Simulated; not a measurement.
## BCl$_{2}$ (charge +1): geometry relaxation

System: BCl$_{2}$, charge +1, SMILES Cl[B+]Cl.
Method: HF/STO-3G, RHF.

The geometry comes from this level: PBE0-D4/def2-TZVP. Figures and captions count atoms from 1; the log counts them from 0 in places.

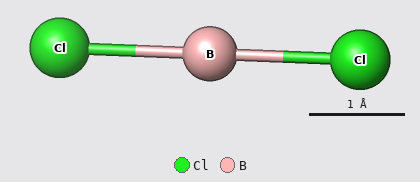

*The input geometry (ball-and-stick view, seen at a tilt).*

Bond lengths as drawn: B–Cl 1.61 Å.

## Results in brief

| quantity | value |
| --- | --- |
| outcome | converged |
| total energy | −933.283555 hartree |
| basis functions | 23 |
| largest force | 0.001 eV/Å |
| SCF solution under orbital rotations | stable |
| HOMO | −20.09 eV |
| LUMO | −3.81 eV |
| hardware | 1 thread of AMD EPYC (Zen 5), 176 GiB of memory available, shared host |
| peak memory | 0.086 GiB |

## Input
```yaml
crystal:
  periodic: [false, false, false]
  atoms:
    - {symbol: Cl, position_ang: [-1.267920, 0.785680, -0.605300]}
    - {symbol: B, position_ang: [0.000010, 0.000020, 0.000000]}
    - {symbol: Cl, position_ang: [1.267910, -0.785700, 0.605290]}
basis:
  gaussian: {orbitals: STO-3G}
total_charge: 1
hamiltonian: {xc: hf}
relax: {f_tol: 0.002}
output: {orbitals: {seedname: orbitals}}
```

Launched with:
```bash
dft run job.yaml --threads 1 --pin off --max-ram 3480MiB --events-out events.jsonl --progress --plain --runs-dir runs
```

## Log
```
The last accepted step is kept in runs//last_step.txt (removed where the run ends without a failure and the disk answers)
Functional definition: HF
  name "HF"
  exchange = exact_x
  correlation = 0
289 factors; integrals over basis functions are off by at most 1.8e-5 eV
mean field evaluation 1: about -25392.4448 eV, gradient 2.9e1 eV
mean field evaluation 2: about -25392.4526 eV, gradient 2.9e1 eV
mean field evaluation 4: about -25395.8182 eV, gradient 1.0e0 eV
mean field evaluation 8: about -25395.8228 eV, gradient 6.9e-6 eV
mean field -25395.82281219 eV, -933.2792744409 hartree, gradient 1.3e-5 eV, S^2 0.000000; 0 other end points of the search recorded, 0 dependent functions left out
the calculation of the forces begins
reference -25395.82281219 eV, -933.2792744409 hartree; 19, 19 occupied and 4, 4 virtual orbitals, 289 factors
relax step   1: F+E_penalty+E_count = -25395.82281219 eV  Δ(F+E_penalty+E_count) = +0.000e0 eV  max|allowed force component| = 1.878e0 eV/Å  Δτ_max = 0.0000 Å  (26 SCF iters, accepted)
these checks for a lower state are left out or cut short: starts, cluster_reference, orbital_swaps, neighbouring_geometries, increment
289 factors; integrals over basis functions are off by at most 1.7e-5 eV
mean field evaluation 16: about -25395.9177 eV, gradient 3.2e-5 eV
mean field -25395.91772076 eV, -933.2827622668 hartree, gradient 3.2e-5 eV, S^2 0.000000; 0 other end points of the search recorded, 0 dependent functions left out
the calculation of the forces begins
reference -25395.91772076 eV, -933.2827622668 hartree; 19, 19 occupied and 4, 4 virtual orbitals, 289 factors
relax step   2: F+E_penalty+E_count = -25395.91772076 eV  Δ(F+E_penalty+E_count) = -9.491e-2 eV  max|allowed force component| = 7.708e-1 eV/Å  Δτ_max = 0.0285 Å  (20 SCF iters, accepted)
these checks for a lower state are left out or cut short: starts, cluster_reference, orbital_swaps, neighbouring_geometries, increment
289 factors; integrals over basis functions are off by at most 1.6e-5 eV
mean field -25395.93919414 eV, -933.2835513987 hartree, gradient 3.1e-5 eV, S^2 0.000000; 0 other end points of the search recorded, 0 dependent functions left out
the calculation of the forces begins
reference -25395.93919414 eV, -933.2835513987 hartree; 19, 19 occupied and 4, 4 virtual orbitals, 289 factors
relax step   3: F+E_penalty+E_count = -25395.93919414 eV  Δ(F+E_penalty+E_count) = -2.147e-2 eV  max|allowed force component| = 5.305e-2 eV/Å  Δτ_max = 0.0208 Å  (20 SCF iters, accepted)
these checks for a lower state are left out or cut short: starts, cluster_reference, orbital_swaps, neighbouring_geometries, increment
289 factors; integrals over basis functions are off by at most 1.6e-5 eV
mean field -25395.93930366 eV, -933.2835554237 hartree, gradient 2.8e-5 eV, S^2 0.000000; 0 other end points of the search recorded, 0 dependent functions left out
the calculation of the forces begins
reference -25395.93930366 eV, -933.2835554237 hartree; 19, 19 occupied and 4, 4 virtual orbitals, 289 factors
relax step   4: F+E_penalty+E_count = -25395.93930366 eV  Δ(F+E_penalty+E_count) = -1.095e-4 eV  max|allowed force component| = 7.267e-4 eV/Å  Δτ_max = 0.0017 Å  (21 SCF iters, accepted)
289 factors; integrals over basis functions are off by at most 1.6e-5 eV
mean field evaluation 32: about -25395.9393 eV, gradient 1.4e-5 eV
```

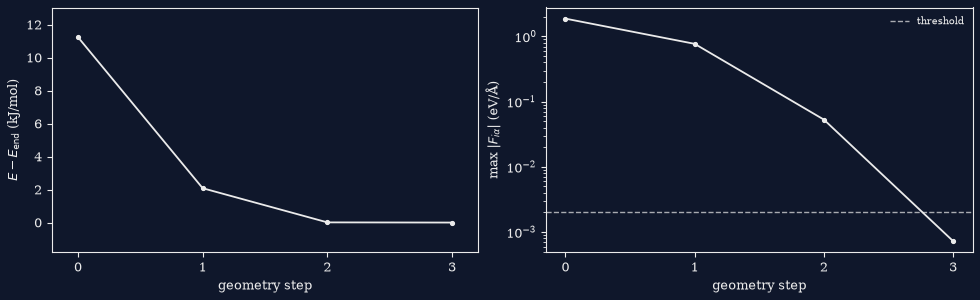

*Progress of the relaxation, step by step (the first geometry is step 0 here and step 1 in the log).*

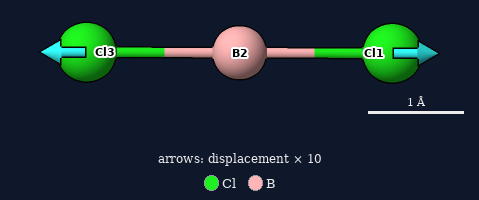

*The starting structure with the displacements as teal arrows, magnified 10 times (ball-and-stick view, seen at a tilt). The two geometries are laid on each other by the best rigid fit.*

The largest moves after the best rigid fit, 0.051 Å, are those of Cl1 and Cl3. B stays in place. Among the contacts that change: B2–Cl3 1.610 → 1.661 Å. The energy falls by 11.2 kJ/mol in 3 geometry steps. Largest force component: 1.9 eV/Å at the start, 0.00073 eV/Å at the end. (Atoms are counted from 1 in the order of the input.)

```
mean field -25395.93930366 eV, -933.2835554237 hartree, gradient 2.8e-5 eV, S^2 0.000000; 1 other end points of the search recorded, 0 dependent functions left out
the calculation of the forces begins
reference -25395.93930366 eV, -933.2835554237 hartree; 19, 19 occupied and 4, 4 virtual orbitals, 289 factors
Total energy: -25395.93930366 eV, -933.2835554237 hartree
Atom 0 at    -1.308079     0.810574    -0.624472 Å, force     0.000727    -0.000429     0.000346 eV/Å
Atom 1 at     0.000003     0.000007    -0.000002 Å, force    -0.000017    -0.000033    -0.000006 eV/Å
Atom 2 at     1.308076    -0.810581     0.624465 Å, force    -0.000709     0.000461    -0.000340 eV/Å
Dipole moment:     0.000004     0.000008     0.000001 e Å
```

## Trajectory as extended XYZ (Å, eV, eV/Å), 4 frames, from step=1 to step=4
```
3
Properties=species:S:1:pos:R:3:forces:R:3 step=1 energy=-25395.82281
Cl   -1.2679    0.7857   -0.6053   -1.8778   1.1636  -0.8964
B     0.0000    0.0000    0.0000    0.0000   0.0000   0.0000
Cl    1.2679   -0.7857    0.6053    1.8778  -1.1636   0.8964
3
Properties=species:S:1:pos:R:3:forces:R:3 step=2 energy=-25395.91772
Cl   -1.2904    0.7996   -0.6160   -0.7708   0.4777  -0.3680
B     0.0000    0.0000    0.0000    0.0000  -0.0001   0.0000
Cl    1.2904   -0.7996    0.6160    0.7708  -0.4776   0.3680
3
Properties=species:S:1:pos:R:3:forces:R:3 step=3 energy=-25395.93919
Cl   -1.3068    0.8098   -0.6239   -0.0530   0.0329  -0.0253
B     0.0000    0.0000    0.0000    0.0000  -0.0001   0.0000
Cl    1.3068   -0.8098    0.6238    0.0531  -0.0328   0.0253
3
Properties=species:S:1:pos:R:3:forces:R:3 step=4 energy=-25395.93930
Cl   -1.3081    0.8106   -0.6245    0.0007  -0.0004   0.0003
B     0.0000    0.0000    0.0000    0.0000   0.0000   0.0000
Cl    1.3081   -0.8106    0.6245   -0.0007   0.0005  -0.0003
```

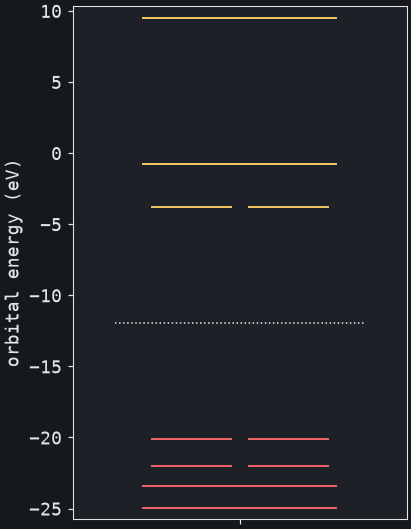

*Orbital energies near the frontier; the dotted line parts filled from empty levels, and levels within 0.02 eV of each other stand side by side.*

Highest filled −20.09 eV, lowest empty −3.81 eV, 16.28 eV apart.

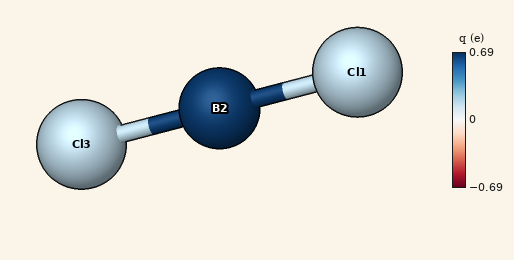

*Mulliken charges, as the colour of each atom (ball-and-stick view, seen at a tilt; atoms are numbered from 1 in the order of the input).*

By element: Cl +0.17 and B +0.65 e.

Run time: the run behind this (3 atoms in its input) needed 0.48 s of wall time on one thread of AMD EPYC 9R45 (Zen 5). The machine was shared, so the time is rough. The program was a development build.
